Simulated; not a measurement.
# CoSi2/ZnS/CoSi2: the effect of an inserted layer, part 4 of 6

The clean CoSi2/ZnS/CoSi2 junction against two with a changed interface. Both electrodes are CoSi2 fluorite(111); the barrier is ZnS wurtzite(0001) (whole bilayers). In the first transport cell, after relaxation, the nearest pair of electrode and barrier is Si–S at 2.33 Å, along the normal, at the lower face and Si–Zn at 2.50 Å, along the normal, at the upper one. Added layers are forced onto the same net, whatever their own spacing. All share a net of side 3.79 Å, which strains the lower electrode by +0.0 % and the barrier by -1.6 %, against typed lattice constants near PBE's. The first steps treat the bulk electrodes alone.

PBE DFT, plane waves, PAW files (the session's first sound run).

So far, transmission at the Fermi level (a spin, zone mean): step 4 (T(E) of the junction, inserted clean, atomic planes in the barrier 4) 0.0450; step 5 (conductance, inserted clean, atomic planes in the barrier 4) 0.0335.

## (6) Relaxing the interfaces, 13 atoms, inserted 1 monolayer of Ta at the left face

This step: PBE DFT, plane waves, PAW files.

System of this step: CoSi2/1 monolayer of Ta/ZnS/CoSi2. The cell holds 13 atoms: 6 Si, 2 Co, 1 Ta, 2 S and 2 Zn. Cell: a = 3.790 Å, b = 3.790 Å, c = 33.185 Å, α = 90.0°, β = 90.0°, γ = 120.0°. Vacuum lies along c.

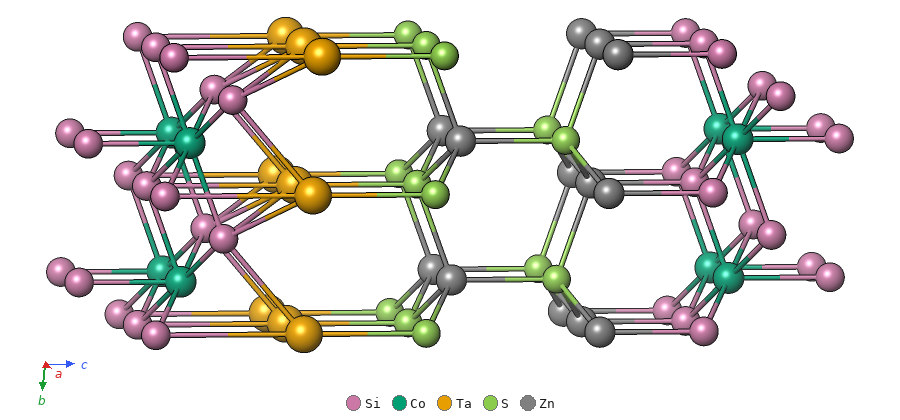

The cell of this step (silicon pink, cobalt teal, tantalum orange, sulfur green, zinc grey). 2×2×1 cells are drawn. Some periodic images of atoms are drawn too.

The new interface needs a relaxation of its own, since bond lengths at the faces set the dipole and the overlap. A short slab in vacuum serves: only the barrier and the layers next to it are taken over, and later cells can add or drop layers in the barrier's middle. The dipole correction removes the field that unlike faces would set up across the vacuum.

input.yaml

```yaml
crystal:
  lattice:
    - [3.79, 0.0, 0.0]
    - [-1.895, 3.2822362803, 0.0]
    - [0.0, 0.0, 33.1849361649]
  atoms:
    - { symbol: Si, position: [0.33333333, 0.66666667, 0.2410732376] }
    - { symbol: Si, position: [0.0, 0.0, 0.2877005719] }
    - { symbol: Co, position: [0.33333333, 0.66666667, 0.311014239] }
    - { symbol: Si, position: [0.66666667, 0.33333333, 0.3343279061] }
    - { symbol: Ta, position: [0.0, 0.0, 0.3898235881] }
    - { symbol: S, position: [0.0, 0.0, 0.4741992213] }
    - { symbol: Zn, position: [0.33333333, 0.66666667, 0.4978423848] }
    - { symbol: S, position: [0.33333333, 0.66666667, 0.5703096421] }
    - { symbol: Zn, position: [0.0, 0.0, 0.5939528057] }
    - { symbol: Si, position: [0.0, 0.0, 0.6656720939] }
    - { symbol: Co, position: [0.33333333, 0.66666667, 0.688985761] }
    - { symbol: Si, position: [0.66666667, 0.33333333, 0.7122994281] }
    - { symbol: Si, position: [0.33333333, 0.66666667, 0.7589267624] }
kpoints:
  mp_grid: { grid: [8, 8, 1] }
scf:
  occupations: { method: fermi_dirac, width: 0.1 }
  max_iter: 150
hamiltonian:
  xc: pbe
efield:
  axis: 3
  dipole_correction: true
relax:
  f_tol: 0.04
  max_steps: 60
output:
  forces: true
```

Run with:

```console
> dft run input.yaml --threads 8 --pin off --max-ram 24576MiB --backend cpu --events-out ev --progress --plain --runs-dir out
```

Numbers of over 12 decimals in the logs are rounded to 6 here.

Output:

```text
[...]
Crystal: 13 atoms, lattice volume = 412.810 Å³
Basis set: ecut = 420 eV, 8055 PW (Γ), exchange–correlation on 54×54×450 points (8 copies of the dense FFT grid, shifted against one another)
Bands: 67, of which v1, the nominal top of the filled ones, is band 54 counted from 1 (53 counted from 0)
Symmetry: 6 space group operations
[...]
k-points: 10 of 64 (time reversal used)
[...]
SCF iter   1: F=—  HF=-32441.371792 eV  |F-HF|=—  |Δ(HF+E_count)|=         —  Δρ=8.30e-3  dr2=9.35e-1  ethr=1.77e-3  p=0.005 e·Å  D=2.27e-3 V/Å  ΔV_dip=-0.08 eV  dr2_dipole=2.53e-1  V_vac-E_F(+/−)=4.65/4.72 eV  ⟨swp⟩=9.7  Hψ=3455  notcnv=0
[...]
SCF iter   7: F=-32441.339916 eV  HF=-32441.339917 eV  |F-HF|=1.35e-6  |Δ(HF+E_count)|=   9.65e-6  Δρ=3.60e-5  dr2=7.23e-6  ethr=3.74e-8  p=0.009 e·Å  D=3.78e-3 V/Å  ΔV_dip=-0.13 eV  dr2_dipole=2.70e-8  V_vac-E_F(+/−)=4.95/5.07 eV  ⟨swp⟩=5.0  Hψ=2291  notcnv=0
SCF 1 converged in 7 iterations: F = -32441.339916 eV  dr2 = 7.23e-6
[...]
relax step   1: F+E_penalty+E_count = -32441.33991588 eV  Δ(F+E_penalty+E_count) = +0.000e0 eV  max|allowed force component| = 1.721e0 eV/Å  Δτ_max = 0.0000 Å  (7 SCF iters, dr2 threshold 4.00e-5 eV, accepted)
[...]
SCF iter   1: F=—  HF=-32442.572976 eV  |F-HF|=—  |Δ(HF+E_count)|=         —  Δρ=1.10e-2  dr2=7.81e0  ethr=3.10e-3  p=0.009 e·Å  D=3.78e-3 V/Å  ΔV_dip=-0.13 eV  dr2_dipole=2.32e0  V_vac-E_F(+/−)=5.10/5.22 eV  ⟨swp⟩=5.8  Hψ=2329  notcnv=0  defer=4
[...]
SCF iter   7: F=-32442.361395 eV  HF=-32442.361417 eV  |F-HF|=2.14e-5  |Δ(HF+E_count)|=   1.38e-5  Δρ=8.31e-5  dr2=2.21e-5  ethr=5.56e-8  p=0.018 e·Å  D=8.09e-3 V/Å  ΔV_dip=-0.27 eV  dr2_dipole=4.62e-9  V_vac-E_F(+/−)=4.93/5.19 eV  ⟨swp⟩=5.0  Hψ=2286  notcnv=0
SCF 2 converged in 7 iterations: F = -32442.361395 eV  dr2 = 2.21e-5
relax step   2: F+E_penalty+E_count = -32442.36139519 eV  Δ(F+E_penalty+E_count) = -1.021e0 eV  max|allowed force component| = 1.254e0 eV/Å  Δτ_max = 0.1948 Å  (7 SCF iters, dr2 threshold 1.00e-4 eV, accepted)
SCF iter   1: F=—  HF=-32443.051204 eV  |F-HF|=—  |Δ(HF+E_count)|=         —  Δρ=1.03e-2  dr2=6.15e0  ethr=3.10e-3  p=0.018 e·Å  D=8.09e-3 V/Å  ΔV_dip=-0.27 eV  dr2_dipole=1.64e0  V_vac-E_F(+/−)=5.07/5.34 eV  ⟨swp⟩=4.9  Hψ=2316  notcnv=0  defer=7
[...]
SCF iter   7: F=-32442.847192 eV  HF=-32442.847209 eV  |F-HF|=1.69e-5  |Δ(HF+E_count)|=   1.71e-5  Δρ=7.75e-5  dr2=2.09e-5  ethr=9.19e-8  p=0.025 e·Å  D=1.11e-2 V/Å  ΔV_dip=-0.37 eV  dr2_dipole=2.24e-6  V_vac-E_F(+/−)=4.90/5.27 eV  ⟨swp⟩=5.0  Hψ=2566  notcnv=0
SCF 3 converged in 7 iterations: F = -32442.847192 eV  dr2 = 2.09e-5
relax step   3: F+E_penalty+E_count = -32442.84719187 eV  Δ(F+E_penalty+E_count) = -4.858e-1 eV  max|allowed force component| = 6.025e-1 eV/Å  Δτ_max = 0.1963 Å  (7 SCF iters, dr2 threshold 9.84e-5 eV, accepted)
[...]
relax step   4: F+E_penalty+E_count = -32443.00106996 eV  Δ(F+E_penalty+E_count) = -1.539e-1 eV  max|allowed force component| = 5.443e-1 eV/Å  Δτ_max = 0.1948 Å  (8 SCF iters, dr2 threshold 8.38e-5 eV, accepted)
[...]
relax step   5: F+E_penalty+E_count = -32443.02022274 eV  Δ(F+E_penalty+E_count) = -1.915e-2 eV  max|allowed force component| = 3.697e-1 eV/Å  Δτ_max = 0.1616 Å  (7 SCF iters, dr2 threshold 6.84e-5 eV, accepted)
[...]
relax step   6: F+E_penalty+E_count = -32443.05082384 eV  Δ(F+E_penalty+E_count) = -3.060e-2 eV  max|allowed force component| = 8.787e-2 eV/Å  Δτ_max = 0.0499 Å  (7 SCF iters, dr2 threshold 6.31e-5 eV, accepted)
SCF iter   1: F=—  HF=-32443.052970 eV  |F-HF|=—  |Δ(HF+E_count)|=         —  Δρ=9.59e-4  dr2=7.79e-3  ethr=4.82e-5  p=0.030 e·Å  D=1.31e-2 V/Å  ΔV_dip=-0.43 eV  dr2_dipole=2.30e-4  V_vac-E_F(+/−)=4.89/5.32 eV  ⟨swp⟩=2.9  Hψ=1447  notcnv=0  defer=13
[...]
SCF iter   8: F=-32443.052042 eV  HF=-32443.052042 eV  |F-HF|=3.05e-8  |Δ(HF+E_count)|=   7.41e-7  Δρ=3.40e-6  dr2=5.23e-8  ethr=9.35e-11  p=0.031 e·Å  D=1.34e-2 V/Å  ΔV_dip=-0.44 eV  dr2_dipole=5.83e-9  V_vac-E_F(+/−)=4.88/5.32 eV  ⟨swp⟩=5.0  Hψ=2594  notcnv=0
SCF 7 converged in 8 iterations: F = -32443.052042 eV  dr2 = 5.23e-8
relax step   7: F+E_penalty+E_count = -32443.05204160 eV  Δ(F+E_penalty+E_count) = -1.218e-3 eV  max|allowed force component| = 1.943e-2 eV/Å  Δτ_max = 0.0140 Å  (8 SCF iters, accepted)
SCF converged after 8 iterations
Free energy (F): -32443.052042 eV
[...]
Internal energy: -32442.826508 eV  (E = F + TS)
E sigma→0 (E₀):  -32442.939275 eV
Entropy (-TS):   -0.225534 eV (-17.349 meV/atom)
Fermi energy:    2.881265 eV
Dipole field:    D = 0.013337 V/Å  (p = 0.030427 e·Å, saw-weighted, corrected)
Work function:   Φ+ = 4.8782 eV   Φ− = 5.3208 eV
[...]
--- Forces (eV/Å), atoms counted from 1 ---
  atom   1  Si     0.00000000     0.00000000    -0.00298326
  atom   2  Si     0.00000000     0.00000000    -0.00560519
  atom   3  Co     0.00000000    -0.00000000     0.01240204
  atom   4  Si    -0.00000000    -0.00000000    -0.00138754
  atom   5  Ta     0.00000000     0.00000000    -0.00090338
  atom   6  S      0.00000000    -0.00000000    -0.00410520
  atom   7  Zn    -0.00000000     0.00000000     0.00343068
  atom   8  S      0.00000000     0.00000000     0.01427319
  atom   9  Zn     0.00000000    -0.00000000    -0.01613989
  atom  10  Si     0.00000000     0.00000000    -0.01767231
  atom  11  Co     0.00000000     0.00000000     0.01942878
  atom  12  Si     0.00000000     0.00000000     0.00782077
  atom  13  Si     0.00000000    -0.00000000    -0.00862887
  max |Σ_I F_I| component: 7.02e-5 eV/Å
--- Relaxed structure (7 steps of the walk, 7 accepted, 0 SCFs on fresh bases) ---
  F+E_penalty+E_count = -32443.05204160 eV   max|allowed force component| = 1.943e-2 eV/Å
  atoms:
    - { symbol: Si, position: [0.333333, 0.666667, 0.258678] }
    - { symbol: Si, position: [5.693451482568306e-18, 3.0657046444598766e-18, 0.299564] }
    - { symbol: Co, position: [0.333333, 0.666667, 0.330230] }
    - { symbol: Si, position: [0.666667, 0.333333, 0.349835] }
    - { symbol: Ta, position: [5.693451482568303e-18, 3.0657046444598705e-18, 0.389375] }
    - { symbol: S, position: [5.693451482568292e-18, 3.0657046444598497e-18, 0.463413] }
    - { symbol: Zn, position: [0.333333, 0.666667, 0.490118] }
    - { symbol: S, position: [0.333333, 0.666667, 0.560549] }
    - { symbol: Zn, position: [5.693451482568286e-18, 3.0657046444598373e-18, 0.587214] }
    - { symbol: Si, position: [5.693451482568284e-18, 3.0657046444598323e-18, 0.662246] }
    - { symbol: Co, position: [0.333333, 0.666667, 0.680475] }
    - { symbol: Si, position: [0.666667, 0.333333, 0.706166] }
    - { symbol: Si, position: [0.333333, 0.666667, 0.748264] }
```

It took 35 s on 8 threads of Intel Xeon Platinum 8259CL at 2.50GHz (Skylake/Cascade Lake), shared host; peak memory 1.5 GiB.

This run has no spin polarisation although its electron count is odd.

Step by step:

```tsv
step	energy less that of the first step (eV)	largest force component (eV/Å)
1	0.0000	1.7212
2	-1.0215	1.2544
3	-1.5073	0.6025
4	-1.6612	0.5443
5	-1.6803	0.3697
6	-1.7109	0.0879
7	-1.7121	0.0194
```

Forces are held to the 6 operations that the run works with; a distortion that breaks them can't arise in this run.

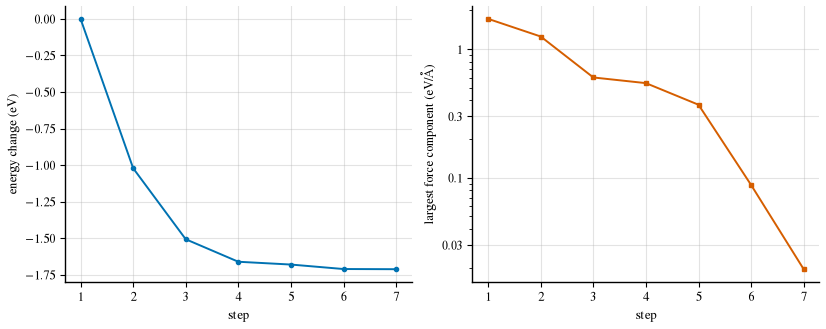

Energy and largest force along the relaxation.

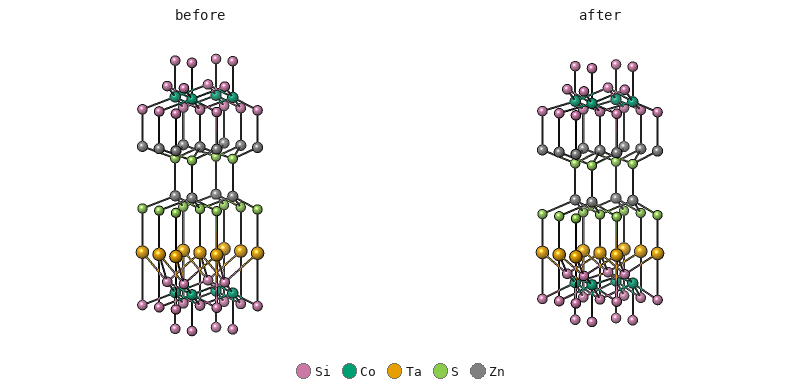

Before and after, at one scale.

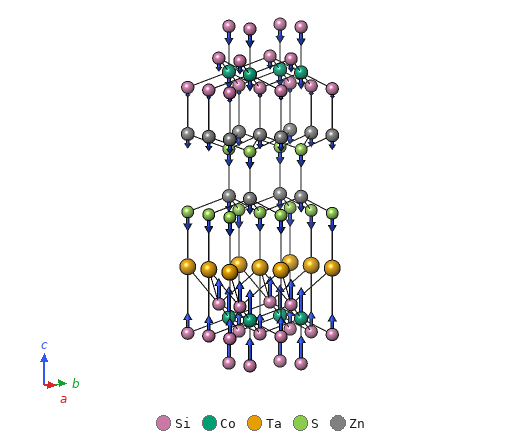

Displacements in the relaxation, exaggerated; the longest in the cell stands for 0.64 Å. 2×2×1 cells are drawn. Some periodic images of atoms are drawn too.

The atoms that moved most (Å):

```tsv
atom	dx	dy	dz	length
Co3	0.000	0.000	0.638	0.638
Si1	0.000	0.000	0.584	0.584
Si4	0.000	0.000	0.515	0.515
Si2	0.000	0.000	0.394	0.394
S6	0.000	0.000	-0.358	0.358
Si13	0.000	0.000	-0.354	0.354
S8	0.000	0.000	-0.324	0.324
Co11	0.000	0.000	-0.282	0.282
```

Numbers from this step:

| Item | Value |
| --- | --- |
| free energy | -32443.0520 eV |
| Fermi energy | 2.881 eV |
| work function, lower face | 5.321 eV |
| dipole moment | 0.03043 e·Å |
| dipole field | 0.01334 V/Å |

The largest force component on a free atom ends at 0.019 eV/Å. The work functions of the outer faces are 5.32 and 4.88 eV.

(Part 4 of 6 ends here.)

[Logs are printed without paths, hosts, clocks, repeated set-up lines and the standing remarks that a program may print on its own settings, such as how far it seeks lower states.]

[Hosts, paths, dates, database ids (printed as entryN), source tags and the programs' standing remarks are cut or masked in the printed files.]
